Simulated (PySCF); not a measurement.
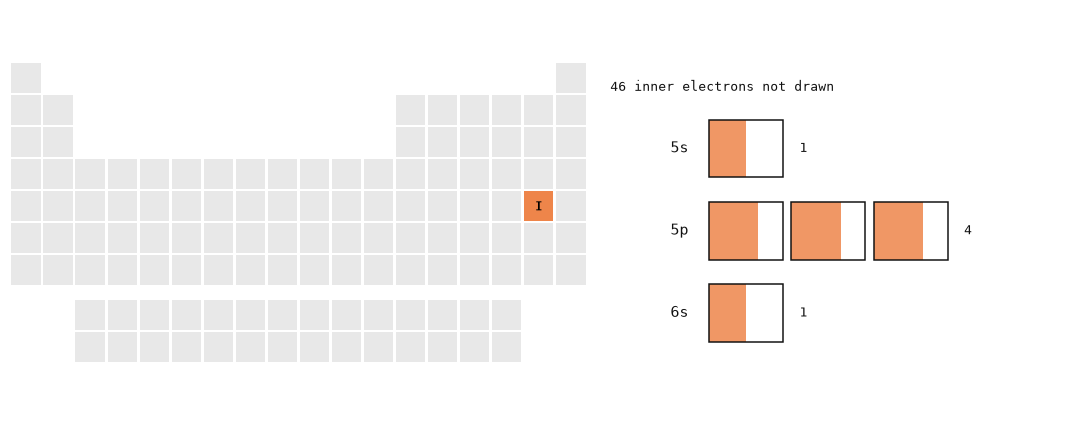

*Left, the place of iodine in the periodic table; right, the outer shells of the nominal configuration: a box for each of the 2l + 1 orbitals, shaded by the share of the shell that is filled, with the electron count at the right.*

**Atomic calculation, with input and output: I⁺**

I⁺, configuration 1s2 2s2 2p6 3s2 3p6 3d10 4s2 4p6 4d10 5s1 5p4 6s1, multiplicity 5. Computed at this level: unrestricted HF, ANO-RCC-VTZP, spin-free X2C-1e, Gaussian nucleus (PySCF).

**The input**
```python
from pyscf import gto, scf, dft, mp, cc
import basis_set_exchange as bse
mol = gto.M(atom="I 0 0 0", charge=1, spin=4, symmetry="D2h",
            basis=gto.basis.parse(bse.get_basis("ANO-RCC-VTZP", elements=["I"], fmt="nwchem", header=False)),
            nucmod="G")
mf = scf.UHF(mol).sfx2c1e()
mf.irrep_nelec = {'Ag': (10, 8), 'B1g': (2, 2), 'B2g': (2, 2), 'B3g': (2, 2), 'B1u': (4, 3), 'B2u': (4, 4), 'B3u': (4, 3)}
mf.kernel()
```

The script is an equivalent of what the driver set up; the driver started from orbitals of its own, so the log can be shorter than this script's would be, and it computed the properties (radii, ⟨L²⟩, response) afterwards. It held the occupations shell by shell, which the script's counts by irreducible representation don't always enforce.

Launched within a batch (the task file carries these settings):
```bash
OMP_NUM_THREADS=1 python <driver script> TASK.json OUT
```

**Output (extracts)**
```
damping factor = 0
level_shift factor = 0
DIIS = <class 'pyscf.scf.diis.CDIIS'>
diis_start_cycle = 1
diis_space = 10
diis_damp = 0
SCF conv_tol = 1e-09
SCF conv_tol_grad = None
number electrons alpha = 28  beta = 24
cycle= 1 E= -7111.21449292484  delta_E= -0.00431  |g|= 0.0196  |ddm|= 0.0798
cycle= 2 E= -7111.21526757822  delta_E= -0.000775  |g|= 0.0105  |ddm|= 0.0473
cycle= 3 E= -7111.21599436915  delta_E= -0.000727  |g|= 0.00955  |ddm|= 0.0565
cycle= 4 E= -7111.21654477588  delta_E= -0.00055  |g|= 0.00967  |ddm|= 0.0433
cycle= 5 E= -7111.21586973149  delta_E= 0.000675  |g|= 0.00952  |ddm|= 0.0532
cycle= 6 E= -7111.20953791339  delta_E= 0.00633  |g|= 0.031  |ddm|= 0.578
cycle= 7 E= -7111.20957138891  delta_E= -3.35e-05  |g|= 0.0308  |ddm|= 0.00406
cycle= 8 E= -7111.20959221884  delta_E= -2.08e-05  |g|= 0.0311  |ddm|= 0.00517
cycle= 9 E= -7111.20907512784  delta_E= 0.000517  |g|= 0.0348  |ddm|= 0.0646
cycle= 10 E= -7111.20900790413  delta_E= 6.72e-05  |g|= 0.0351  |ddm|= 0.011
cycle= 11 E= -7111.20886888092  delta_E= 0.000139  |g|= 0.0357  |ddm|= 0.0243
cycle= 12 E= -7111.21032046713  delta_E= -0.00145  |g|= 0.0148  |ddm|= 0.145
cycle= 13 E= -7111.20896800077  delta_E= 0.00135  |g|= 0.022  |ddm|= 0.331
cycle= 14 E= -7111.20931463257  delta_E= -0.000347  |g|= 0.00171  |ddm|= 0.0277
cycle= 15 E= -7111.20931537691  delta_E= -7.44e-07  |g|= 0.000678  |ddm|= 0.0138
cycle= 16 E= -7111.20931540433  delta_E= -2.74e-08  |g|= 0.000554  |ddm|= 0.00173
cycle= 17 E= -7111.20931487166  delta_E= 5.33e-07  |g|= 0.000637  |ddm|= 0.00091
cycle= 18 E= -7111.20931293545  delta_E= 1.94e-06  |g|= 0.000291  |ddm|= 0.00752
cycle= 19 E= -7111.20931293012  delta_E= 5.32e-09  |g|= 7.62e-05  |ddm|= 0.00146
cycle= 20 E= -7111.20931293419  delta_E= -4.07e-09  |g|= 7.31e-06  |ddm|= 0.000151
cycle= 21 E= -7111.20931293421  delta_E= -2.36e-11  |g|= 2.43e-06  |ddm|= 3.95e-05
converged SCF energy = -7111.20931293421  <S^2> = 6.0024795  2S+1 = 5.0009917
```

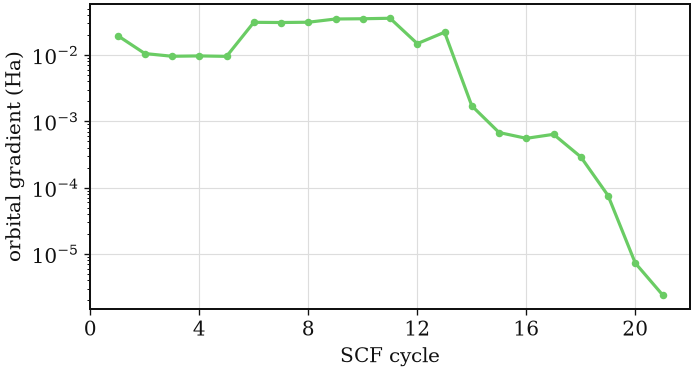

*Convergence: orbital gradient against the SCF cycle.*

The residual lingers near 0.022 from about step 1 to 13 before it falls again. It goes from 0.020 to 2.4×10⁻⁶ in 21 steps.

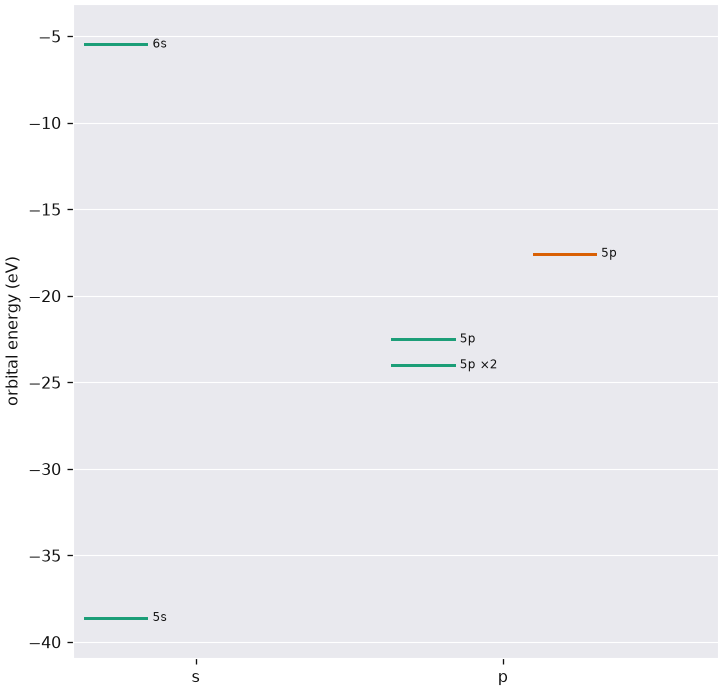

*Orbital energies of the mean field, from the top down to −38.6 eV, by angular momentum, α spin at the left of each column and β at the right; ×n counts the orbitals under one label. Empty levels that the record names by l alone aren't drawn.*

The highest filled orbital is 6s α at −5.48 eV, the lowest empty one s β at −19.8 eV.

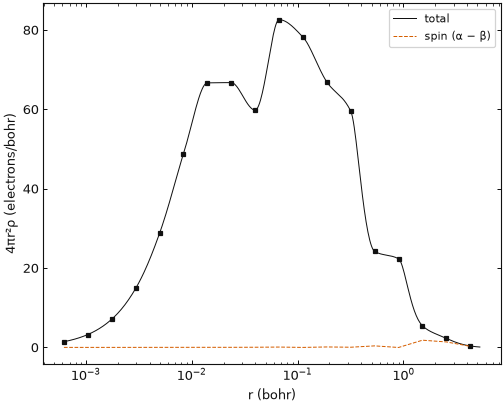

*Spherically averaged radial density 4πr²ρ of the mean field and its spin part; markers are the stored points, which are sparse, and the line is a monotone interpolation between them.*

The largest stored value is 82.6 electrons/bohr at r = 0.067 bohr. Root-mean-square radii of the shells: 4s 0.788, 4p 0.844, 4d 0.989, 5s 2.02, 5p 2.43, 6s 3.50 bohr.

**Summary**

```tsv
quantity	value
outcome	converged
total energy	−7111.2093 hartree
⟨S²⟩	6.002
⟨L²⟩	3.55
SCF iterations	21
hardware	1 CPU thread, shared host
CPU time	6.3 s (integrals apart)
```

**Notes**

The driver held the occupations shell by shell, and empty s levels lie below the filled 5p. Radii and densities are those of the two-component orbitals, without the picture-change correction, so the innermost s shells come out slightly too small (about 1 % for 1s near Z = 40, more for heavier atoms). This is not the ground configuration of the species. ⟨L²⟩ departs from that of the intended term, so the determinant mixes terms. To bear in mind: populations left the configuration by 0.25 electrons; unstable response matrix: no polarizability.
